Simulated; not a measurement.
# Bi₂Te₂Se quintuple layer, 1 layers: how its atoms lie

Bi₂Te₂Se quintuple layer, 1 layers; a = 4.350 Å in the plane. The picture shows the structure after relaxing the atoms with PBE with D3(BJ) dispersion.

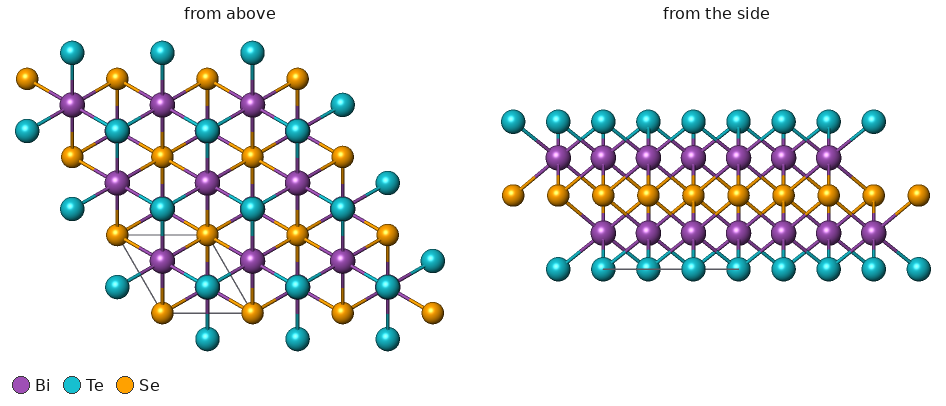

From bottom to top the planes hold Te, Bi, Se, Bi, Te, and the layer measures 7.12 Å from the lowest to the highest nuclei. Around each Bi lie three Te and three Se, at the corners of an octahedron, 3.06–3.10 Å away. Seen from above, the upper and lower neighbours of Bi show at different places, turned by about 60°, which tells the octahedron from a prism.

Run time: 32 s on 4 threads of AMD EPYC 9R14 (Zen 4), shared host (relaxation of atoms, PBE-D3(BJ), Bi2Te2Se, 5 atoms, k-mesh 12×12×1, cutoff 420 eV).
